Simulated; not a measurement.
# Interface layers in NbN/MoS2/NbN, part 4 of 7

Aim: how does a layer inserted at one face change the conductance of NbN/MoS2/NbN? Both electrodes are NbN rock salt(111); the barrier is MoS2 2H layers (two layers in the relaxed core). In the first transport cell, after relaxation, the nearest pair of electrode and barrier is N–S at 3.30 Å, at a slant, too long for a bond, at the lower face and N–S at 3.30 Å, at a slant, too long for a bond, at the upper one. A gap without bonds adds to the barrier. Added layers are forced onto the same net, whatever their own spacing. All share a net of side 3.125 Å, which strains the lower electrode by +0.0 % and the barrier by -1.4 %, against typed lattice constants near PBE's. The first steps treat the bulk electrodes alone.

PBE+D3(BJ) DFT, plane waves, PAW files (the session's first sound run).

So far, transmission at the Fermi level (a spin, zone mean): step 4 (T(E) of the junction, inserted clean, atomic planes in the barrier 6) 4.8e-4; step 5 (conductance on a fine mesh, inserted clean, atomic planes in the barrier 6) 0.00599. Also channels of the lower lead: step 4 1.76; step 5 1.82.

### 6. Relaxing the interfaces, 15 atoms, spin collinear, start atoms

This step: PBE+D3(BJ) DFT, plane waves, PAW files.

System of this step: NbN/1 monolayer of Mn/MoS2/NbN. The cell holds 15 atoms: 4 Nb, 4 N, 1 Mn, 4 S and 2 Mo. Its edges and angles: a = 3.125 Å, b = 3.125 Å, c = 39.921 Å, α = 90.0°, β = 90.0°, γ = 120.0°. Vacuum lies along c.

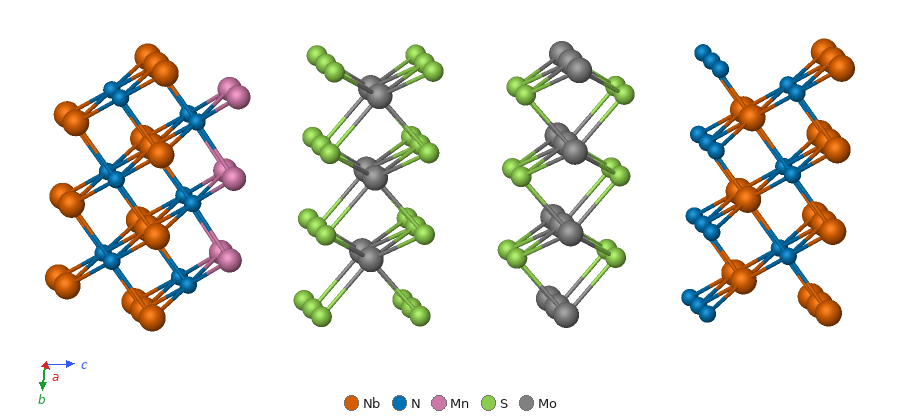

The cell of this step (niobium orange, nitrogen blue, manganese pink, sulfur green, molybdenum grey). Bonds to atoms that aren't drawn are left out. 2×3×1 cells are drawn. Some periodic images of atoms are drawn too.

The new interface needs a relaxation of its own, since bond lengths at the faces set the dipole and the overlap. A short slab in vacuum serves: only the barrier and the layers next to it are taken over, and later cells can add or drop layers in the barrier's middle. The dipole correction removes the field that unlike faces would set up across the vacuum. Dispersion is added because the sheets are held by van der Waals forces.

Contents of input.yaml:

```yaml
crystal:
  lattice:
    - [3.125, 0.0, 0.0]
    - [-1.5625, 2.7063293868, 0.0]
    - [0.0, 0.0, 39.9206834318]
  atoms:
    - { symbol: Nb, position: [0.33333333, 0.66666667, 0.2003973708] }
    - { symbol: "N", position: [0.66666667, 0.33333333, 0.2323623002] }
    - { symbol: Nb, position: [0.0, 0.0, 0.2643272295] }
    - { symbol: "N", position: [0.33333333, 0.66666667, 0.2962921589] }
    - { symbol: Mn, position: [0.66666667, 0.33333333, 0.3255830521], spin: 3.5 }
    - { symbol: S, position: [0.0, 0.0, 0.398227099] }
    - { symbol: Mo, position: [0.66666667, 0.33333333, 0.4373045863] }
    - { symbol: S, position: [0.0, 0.0, 0.4763820736] }
    - { symbol: S, position: [0.66666667, 0.33333333, 0.5529088196] }
    - { symbol: Mo, position: [0.0, 0.0, 0.5919863069] }
    - { symbol: S, position: [0.66666667, 0.33333333, 0.6310637942] }
    - { symbol: "N", position: [0.0, 0.0, 0.7037078411] }
    - { symbol: Nb, position: [0.33333333, 0.66666667, 0.7356727705] }
    - { symbol: "N", position: [0.66666667, 0.33333333, 0.7676376998] }
    - { symbol: Nb, position: [0.0, 0.0, 0.7996026292] }
magnetization:
  spin_polarized: true
kpoints:
  mp_grid: { grid: [8, 8, 1] }
scf:
  occupations: { method: fermi_dirac, width: 0.1 }
  max_iter: 150
hamiltonian:
  xc: pbe
  dispersion: d3bj
efield:
  axis: 3
  dipole_correction: true
relax:
  f_tol: 0.04
  max_steps: 60
output:
  forces: true
```

The run is started by

```console
> dft run input.yaml --threads 8 --pin off --max-ram 24576MiB --backend cpu --events-out ev --progress --plain --runs-dir out
```

Numbers of over 12 decimals in the logs are rounded to 6 here.

What it wrote:

```text
[...]
Crystal: 15 atoms, lattice volume = 337.620 Å³
Basis set: ecut = 420 eV, 6553 PW (Γ), exchange–correlation on 48×48×540 points (8 copies of the dense FFT grid, shifted against one another)
Bands: 87, of which v1, the nominal top of the filled ones, is band 70 counted from 1 (69 counted from 0)
Symmetry: 6 space group operations
k-points: 10 of 64 (time reversal used)
[...]
Starting moments: Σ|m| = 3.5 μB on 1 of 15 sites
[...]
SCF iter   1: F=—  HF=-37192.918213 eV  |F-HF|=—  |Δ(HF+E_count)|=         —  Δρ=6.20e-2 (↑6.20e-2 ↓5.98e-2)  dr2=9.97e1  dr2_m=4.10e-1  M=3.845 μB ∫|m|=4.100 μB  β_m=1.00  ethr=3.10e-3  p=-0.000 e·Å  D=-5.24e-9 V/Å  ΔV_dip=0.00 eV  dr2_dipole=6.91e-1  V_vac-E_F(+/−)=5.64/5.64 eV  ⟨swp⟩=8.1  Hψ=8197  notcnv=0
[...]
spin=Collinear: LDOS preconditioning applied to the charge; magnetization (m = ρ↑ − ρ↓) channel mixes plain (no charge-response kernel on spin).
SCF iter   2: F=—  HF=-37182.004611 eV  |F-HF|=—  |Δ(HF+E_count)|=    1.09e1  Δρ=3.48e-2 (↑3.48e-2 ↓3.46e-2)  dr2=3.35e1  dr2_m=3.49e-3  M=3.777 μB ∫|m|=4.278 μB  β_m=0.39  ethr=3.10e-3  p=-0.000 e·Å  D=-2.21e-4 V/Å  ΔV_dip=0.01 eV  dr2_dipole=9.45e-1  V_vac-E_F(+/−)=5.49/5.48 eV  ⟨swp⟩=4.0  Hψ=4323  notcnv=0  defer=6
density mixer auto → msr1: a metal under ldos (density of states about μ 1.00 of a free-electron gas's, 58 screened modes)
SCF iter   3: F=—  HF=-37180.918447 eV  |F-HF|=—  |Δ(HF+E_count)|=    1.09e0  Δρ=2.98e-2 (↑2.97e-2 ↓2.98e-2)  dr2=2.11e2  dr2_m=4.20e-2  M=3.755 μB ∫|m|=4.272 μB  β_m=0.29  ethr=3.10e-3  p=0.000 e·Å  D=4.84e-5 V/Å  ΔV_dip=-0.00 eV  dr2_dipole=3.61e1  V_vac-E_F(+/−)=4.78/4.78 eV  ⟨swp⟩=4.5  Hψ=4316  notcnv=0  defer=1  recentre
[...]
SCF iter  14: F=-37176.783622 eV  HF=-37176.783649 eV  |F-HF|=2.70e-5  |Δ(HF+E_count)|=   3.86e-7  Δρ=2.56e-5 (↑2.46e-5 ↓2.56e-5)  dr2=3.07e-5  dr2_m=1.65e-7  M=3.735 μB ∫|m|=4.407 μB  ethr=2.88e-8  p=0.006 e·Å  D=3.44e-3 V/Å  ΔV_dip=-0.14 eV  dr2_dipole=1.38e-6  V_vac-E_F(+/−)=4.66/4.80 eV  ⟨swp⟩=3.0  Hψ=6323  notcnv=0
[...]
WARN: dispersion: an atom stands within reach of a switch of its C6 between two reference coordination numbers of its element: through that C6 alone, e_disp changes by 0.025 eV or more while the distances to its neighbours run over a stretch of 0.05 Å that contains this geometry (sites counted from 0 in the run's list of atoms or, in a supercell that it derives, in that cell's: here a list of 15) — site 4 (Mn): coordination number 6.028 (about 5.42 to 6.63 with every neighbour 0.05 Å farther or nearer), switch near 5.763 between the references 9.885 (weight 1.00) and 1.641 (weight 0.00), e_disp changing by some 0.29 eV. [rest of the remark cut]
SCF 1 converged in 14 iterations: F = -37176.783622 eV  dr2 = 3.07e-5
[...]
relax step   1: F+E_penalty+E_count = -37176.78362214 eV  Δ(F+E_penalty+E_count) = +0.000e0 eV  max|allowed force component| = 4.188e0 eV/Å  Δτ_max = 0.0000 Å  (14 SCF iters, dr2 threshold 4.00e-5 eV, accepted)
[...]
Starting moments: Σ|m| = 3.5 μB on 1 of 15 sites; this step starts from the density that it was given
[...]
SCF iter   9: F=-37177.754961 eV  HF=-37177.755014 eV  |F-HF|=5.25e-5  |Δ(HF+E_count)|=   9.38e-6  Δρ=3.50e-5 (↑2.06e-5 ↓3.50e-5)  dr2=4.26e-5  dr2_m=7.82e-7  M=3.736 μB ∫|m|=4.332 μB  ethr=7.19e-8  p=0.000 e·Å  D=1.12e-4 V/Å  ΔV_dip=-0.00 eV  dr2_dipole=1.65e-5  V_vac-E_F(+/−)=4.76/4.76 eV  ⟨swp⟩=2.9  Hψ=5100  notcnv=0
[...]
SCF 2 converged in 9 iterations: F = -37177.754961 eV  dr2 = 4.26e-5
relax step   2: F+E_penalty+E_count = -37177.75496109 eV  Δ(F+E_penalty+E_count) = -9.713e-1 eV  max|allowed force component| = 1.086e0 eV/Å  Δτ_max = 0.1963 Å  (9 SCF iters, dr2 threshold 1.00e-4 eV, accepted)
[...]
SCF iter  10: F=-37177.935806 eV  HF=-37177.935808 eV  |F-HF|=1.49e-6  |Δ(HF+E_count)|=   1.45e-6  Δρ=1.71e-5 (↑1.66e-5 ↓1.71e-5)  dr2=3.20e-6  dr2_m=5.65e-7  M=3.765 μB ∫|m|=4.289 μB  ethr=2.88e-8  p=-0.003 e·Å  D=-1.37e-3 V/Å  ΔV_dip=0.05 eV  dr2_dipole=1.94e-6  V_vac-E_F(+/−)=4.79/4.74 eV  ⟨swp⟩=2.8  Hψ=5943  notcnv=0
[...]
SCF 3 converged in 10 iterations: F = -37177.935806 eV  dr2 = 3.20e-6
relax step   3: F+E_penalty+E_count = -37177.93580633 eV  Δ(F+E_penalty+E_count) = -1.808e-1 eV  max|allowed force component| = 3.679e-1 eV/Å  Δτ_max = 0.1944 Å  (10 SCF iters, dr2 threshold 7.38e-5 eV, accepted)
[... from here on, the SCF cycles and remarks between the steps are left out ...]
relax step   4: F+E_penalty+E_count = -37178.08386992 eV  Δ(F+E_penalty+E_count) = -1.481e-1 eV  max|allowed force component| = 3.732e-1 eV/Å  Δτ_max = 0.1950 Å  (10 SCF iters, dr2 threshold 9.11e-6 eV, accepted)
relax step   5: F+E_penalty+E_count = -37178.19789669 eV  Δ(F+E_penalty+E_count) = -1.140e-1 eV  max|allowed force component| = 2.582e-1 eV/Å  Δτ_max = 0.1948 Å  (9 SCF iters, dr2 threshold 1.60e-5 eV, accepted)
relax step   6: F+E_penalty+E_count = -37178.24818101 eV  Δ(F+E_penalty+E_count) = -5.028e-2 eV  max|allowed force component| = 2.241e-1 eV/Å  Δτ_max = 0.1934 Å  (9 SCF iters, dr2 threshold 3.19e-5 eV, accepted)
relax step   7: F+E_penalty+E_count = -37178.29594034 eV  Δ(F+E_penalty+E_count) = -4.776e-2 eV  max|allowed force component| = 1.653e-1 eV/Å  Δτ_max = 0.1950 Å  (9 SCF iters, dr2 threshold 2.40e-5 eV, accepted)
relax step   8: F+E_penalty+E_count = -37178.32860368 eV  Δ(F+E_penalty+E_count) = -3.266e-2 eV  max|allowed force component| = 1.240e-1 eV/Å  Δτ_max = 0.1938 Å  (10 SCF iters, dr2 threshold 1.49e-5 eV, accepted)
relax step   9: F+E_penalty+E_count = -37178.33597173 eV  Δ(F+E_penalty+E_count) = -7.368e-3 eV  max|allowed force component| = 1.214e-1 eV/Å  Δτ_max = 0.1942 Å  (9 SCF iters, dr2 threshold 8.37e-6 eV, accepted)
relax step  10: F+E_penalty+E_count = -37178.33689311 eV  Δ(F+E_penalty+E_count) = -9.214e-4 eV  max|allowed force component| = 9.622e-2 eV/Å  Δτ_max = 0.1131 Å  (9 SCF iters, dr2 threshold 8.30e-6 eV, accepted)
relax step  11: F+E_penalty+E_count = -37178.34074372 eV  Δ(F+E_penalty+E_count) = -3.851e-3 eV  max|allowed force component| = 4.292e-2 eV/Å  Δτ_max = 0.0559 Å  (10 SCF iters, dr2 threshold 5.81e-6 eV, accepted)
SCF iter   1: F=—  HF=-37178.341424 eV  |F-HF|=—  |Δ(HF+E_count)|=         —  Δρ=4.96e-4 (↑4.96e-4 ↓3.37e-4)  dr2=1.81e-3  dr2_m=3.33e-4  M=3.106 μB ∫|m|=3.557 μB  β_m=1.00  ethr=1.03e-5  p=-0.005 e·Å  D=-2.44e-3 V/Å  ΔV_dip=0.10 eV  dr2_dipole=1.74e-4  V_vac-E_F(+/−)=4.79/4.70 eV  ⟨swp⟩=2.0  Hψ=3060  notcnv=0
[...]
SCF iter  10: F=-37178.340884 eV  HF=-37178.340884 eV  |F-HF|=2.33e-8  |Δ(HF+E_count)|=   2.14e-8  Δρ=6.73e-7 (↑6.73e-7 ↓5.05e-7)  dr2=1.88e-8  dr2_m=4.10e-10  M=3.104 μB ∫|m|=3.554 μB  ethr=5.69e-11  p=-0.005 e·Å  D=-2.45e-3 V/Å  ΔV_dip=0.10 eV  dr2_dipole=1.12e-8  V_vac-E_F(+/−)=4.80/4.70 eV  ⟨swp⟩=2.4  Hψ=5369  notcnv=0
SCF 12 converged in 10 iterations: F = -37178.340884 eV  dr2 = 1.88e-8
relax step  12: F+E_penalty+E_count = -37178.34088400 eV  Δ(F+E_penalty+E_count) = -1.403e-4 eV  max|allowed force component| = 2.799e-2 eV/Å  Δτ_max = 0.0056 Å  (10 SCF iters, accepted)
SCF converged after 10 iterations
Magnetization: 3.1042 μB (71.0521 up, 67.9479 down)
Absolute magnetization: 3.5611 μB (∫|ρ↑−ρ↓|, with the PAW one-centre terms)
[...]
Per-site moments (μB) at R_I (Å): [(-0.016597, 0.875562), (-0.015754, 0.875562), (-0.000778359, 0.893167), (0.070573, 0.893167), (2.867339, 0.893199), (-0.00734964, 0.981064), (-0.019095, 0.987157), (0.013703, 0.987157), (-0.000182016, 0.987113), (0.000110416, 0.987113), (-2.351443806000918e-6, 0.987846), (-7.116001787952954e-6, 0.836163), (-3.849895809956502e-6, 0.836163), (1.1428235173816213e-6, 0.890471), (-6.81230144767106e-6, 0.890471)]
Free energy (F): -37178.340884 eV
[...]
Internal energy: -37178.152310 eV  (E = F + TS)
E sigma→0 (E₀):  -37178.246597 eV
Entropy (-TS):   -0.188574 eV (-12.572 meV/atom)
Fermi energy:    7.454338 eV
Dipole field:    D = -0.002343 V/Å  (p = -0.004372 e·Å, saw-weighted, corrected)
Work function:   Φ+ = 4.7928 eV   Φ− = 4.6992 eV
[...]
--- Forces (eV/Å), atoms counted from 1 ---
  atom   1  Nb    -0.00000000     0.00000000     0.00577559
  atom   2  N      0.00000000    -0.00000000    -0.00170042
  atom   3  Nb    -0.00000000     0.00000000    -0.02298832
  atom   4  N     -0.00000000     0.00000000     0.02799173
  atom   5  Mn    -0.00000000     0.00000000    -0.00348544
  atom   6  S     -0.00000000     0.00000000     0.00180615
  atom   7  Mo    -0.00000000     0.00000000    -0.00804219
  atom   8  S      0.00000000     0.00000000     0.00106366
  atom   9  S      0.00000000    -0.00000000    -0.00140215
  atom  10  Mo     0.00000000    -0.00000000    -0.00145091
  atom  11  S      0.00000000    -0.00000000     0.00181162
  atom  12  N      0.00000000    -0.00000000    -0.00409413
  atom  13  Nb     0.00000000    -0.00000000     0.00345989
  atom  14  N     -0.00000000     0.00000000    -0.00035638
  atom  15  Nb     0.00000000    -0.00000000     0.00161650
  max |Σ_I F_I| component: 5.19e-6 eV/Å
--- Relaxed structure (12 steps of the walk, 12 accepted, 0 SCFs on fresh bases) ---
  F+E_penalty+E_count = -37178.34088400 eV   max|allowed force component| = 2.799e-2 eV/Å
  atoms:
    - { symbol: Nb, position: [0.333333, 0.666667, 0.230733] }
    - { symbol: N, position: [0.666667, 0.333333, 0.258741] }
    - { symbol: Nb, position: [-3.9292090798843964e-17, 1.4802973709920395e-17, 0.290807] }
    - { symbol: N, position: [0.333333, 0.666667, 0.320794] }
    - { symbol: Mn, position: [0.666667, 0.333333, 0.350785] }
    - { symbol: S, position: [-5.58876673666442e-17, 1.4802973709920904e-17, 0.389603] }
    - { symbol: Mo, position: [0.666667, 0.333333, 0.430833] }
    - { symbol: S, position: [-5.472559803185113e-17, 1.4802973709920898e-17, 0.470216] }
    - { symbol: S, position: [0.666667, 0.333333, 0.542200] }
    - { symbol: Mo, position: [-5.673072294757498e-17, 1.4802973709921086e-17, 0.581579] }
    - { symbol: S, position: [0.666667, 0.333333, 0.621025] }
    - { symbol: N, position: [-5.849125254017397e-17, 1.4802973709925347e-17, 0.689576] }
    - { symbol: Nb, position: [0.333333, 0.666667, 0.712722] }
    - { symbol: N, position: [0.666667, 0.333333, 0.747076] }
    - { symbol: Nb, position: [-6.260652704391623e-17, 1.4802973709922186e-17, 0.776766] }
```

Elapsed: 1.8 min, on 8 threads of Arm Neoverse V2, shared host; peak memory 1.7 GiB; 13 min of CPU time.

Relaxation path:

```
step  energy less that of the first step (eV)  largest force component (eV/Å)
   1                                   0.0000                          4.1880
   2                                  -0.9713                          1.0865
   3                                  -1.1522                          0.3679
   4                                  -1.3002                          0.3732
   5                                  -1.4143                          0.2582
   6                                  -1.4646                          0.2241
   7                                  -1.5123                          0.1653
   8                                  -1.5450                          0.1240
   9                                  -1.5523                          0.1214
  10                                  -1.5533                          0.0962
  11                                  -1.5571                          0.0429
  12                                  -1.5573                          0.0280
```

The run keeps the 6 symmetry operations that it works with, so distortions that break them were not tested.

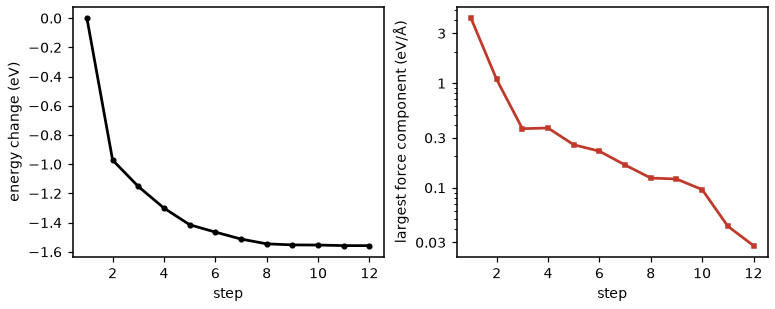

Energy and largest force along the relaxation.

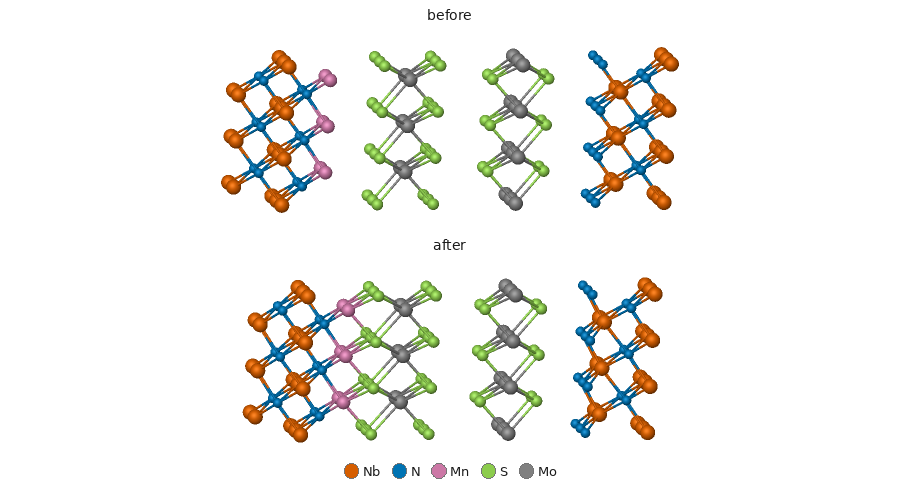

Before and after, at one scale. Bonds to atoms that aren't drawn are left out.

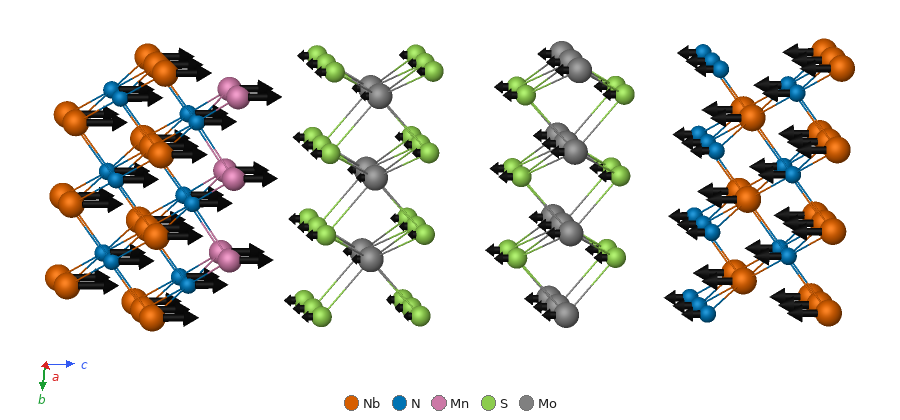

Displacements in the relaxation, scaled; the longest in the cell stands for 1.21 Å. Bonds to atoms that aren't drawn are left out. 2×3×1 cells are drawn. Some periodic images of atoms are drawn too.

The atoms that moved most (Å):

```
atom     dx     dy      dz  length
 Nb1  0.000  0.000   1.211   1.211
 Nb3  0.000  0.000   1.057   1.057
  N2  0.000  0.000   1.053   1.053
 Mn5  0.000  0.000   1.006   1.006
  N4  0.000  0.000   0.978   0.978
Nb13  0.000  0.000  -0.916   0.916
Nb15  0.000  0.000  -0.912   0.912
 N14  0.000  0.000  -0.821   0.821
```

Numbers from this step:

```yaml
free_energy: -37178.3409 eV
fermi_energy: 7.454 eV
magnetization: 3.104 μB
absolute_magnetization: 3.561 μB
```

The largest force component on a free atom ends at 0.028 eV/Å. At one or more of this run's solves the program warned of density in the dipole ramp over its bound, where dipole, forces and levels can be off.

[end of part 4 of 7]

[Logs are printed without paths, hosts, clocks, repeated set-up lines and the standing remarks that a program may print on its own settings, such as how far it seeks lower states.]

[Hosts, paths, dates, database ids (printed as entryN), source tags and the programs' standing remarks are cut or masked in the printed files.]
